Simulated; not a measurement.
**Si₅H₁₀: single-point calculation**

System: Si₅H₁₀, multiplicity 3, SMILES [SiH2]1[SiH2][SiH2][SiH2][SiH2]1.
Method: wB97X/6-31G*, UKS.

The run did not end well. The geometry is that of the parent species in another charge or spin state. The geometry comes from this level: PBE0-D4/def2-TZVP.

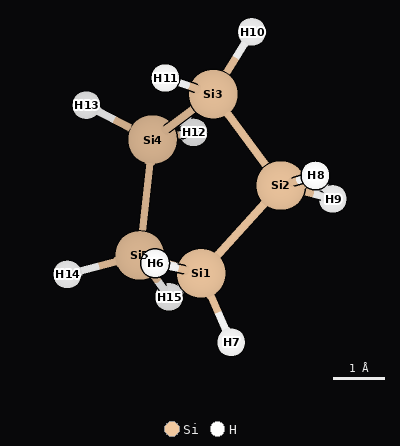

Figure 1. The input geometry (ball-and-stick view, seen at a tilt; atoms are numbered from 1 in the order of the input). Bond lengths as drawn: H–Si 1.49 Å and Si–Si 2.34 to 2.36 Å.

## The input
```yaml
crystal:
  periodic: [false, false, false]
  atoms:
    - {symbol: Si, position_ang: [-1.084060, 1.459050, 0.707660]}
    - {symbol: Si, position_ang: [-0.059090, -0.250640, 1.935200]}
    - {symbol: Si, position_ang: [1.685310, -0.847370, 0.493250]}
    - {symbol: Si, position_ang: [0.606660, -0.977730, -1.585910]}
    - {symbol: Si, position_ang: [-1.132210, 0.611030, -1.483210]}
    - {symbol: H, position_ang: [-0.194180, 2.654660, 0.740620]}
    - {symbol: H, position_ang: [-2.428560, 1.852980, 1.210560]}
    - {symbol: H, position_ang: [0.385250, 0.161940, 3.294480]}
    - {symbol: H, position_ang: [-1.000910, -1.399120, 2.063570]}
    - {symbol: H, position_ang: [2.395090, -2.100510, 0.869400]}
    - {symbol: H, position_ang: [2.671440, 0.270290, 0.461680]}
    - {symbol: H, position_ang: [0.014450, -2.335600, -1.746080]}
    - {symbol: H, position_ang: [1.530020, -0.729740, -2.727130]}
    - {symbol: H, position_ang: [-0.952370, 1.690690, -2.492650]}
    - {symbol: H, position_ang: [-2.436840, -0.059940, -1.741430]}
basis:
  gaussian:
    orbitals: 6-31G_st_-spherical.json
output: {orbitals: {seedname: orbitals}}
magnetization:
  spin_polarized: true
  initial_magnetization: 2
accuracy: high
hamiltonian:
  xc: {name: wB97X}
```

Run on 1 thread of Arm Neoverse V2, 24 GiB of memory available, shared host.

Command:
```bash
dft run molecule.yaml --threads 1 --pin off --max-ram 3480MiB --events-out events.jsonl --progress --plain --runs-dir runs
```

## The program's output
```
Functional definition: wB97X
  name "wB97X"
  parameter omega = 0.3/bohr
  parameter cx = 0.157706
  parameter cx1 = 0.726479
  parameter cx2 = 1.04760
  parameter cx3 = -5.70635
  parameter cx4 = 13.2794
  parameter css1 = -4.33879
  parameter css2 = 18.2308
  parameter css3 = -31.7430
  parameter css4 = 17.2901
  parameter cos1 = 2.37031
  parameter cos2 = -11.3995
  parameter cos3 = 6.58405
  parameter cos4 = -3.78132
  exchange = spin_sum(e_x_unif_sr(omega)*poly(b97_u_x, 1 - cx, cx1, cx2, cx3, cx4)) + cx*exact_x_sr(omega)
      + exact_x_lr(omega)
  correlation = spin_sum(e_c_pw_same_spin*poly(b97_u_same, 1, css1, css2, css3, css4))
      + integral(e_c_pw_opposite_spin*poly(b97_u_opposite, 1, cos1, cos2, cos3, cos4))
2595 factors; integrals over basis functions are off by at most 5.3e-9 eV
607 factors; integrals over basis functions are off by at most 1.9e-9 eV
mean field evaluation 1: about -39540.8220 eV, gradient 8.3e0 eV
mean field evaluation 2: about -39541.5263 eV, gradient 3.4e0 eV
mean field evaluation 4: about -39541.6693 eV, gradient 3.9e-1 eV
mean field evaluation 8: about -39541.9039 eV, gradient 2.9e-1 eV
mean field evaluation 16: about -39541.9430 eV, gradient 6.0e-2 eV
mean field evaluation 32: about -39541.9447 eV, gradient 4.2e-3 eV
mean field evaluation 64: about -39541.9637 eV, gradient 2.7e-8 eV
```

## What the run reported

| quantity | value |
| --- | --- |
| outcome | stopped at the time limit |
| wall time | 7 min |
| peak memory | 1.7 GiB |

## Diagnosis

The run was cut off by its time limit, so the output is incomplete.
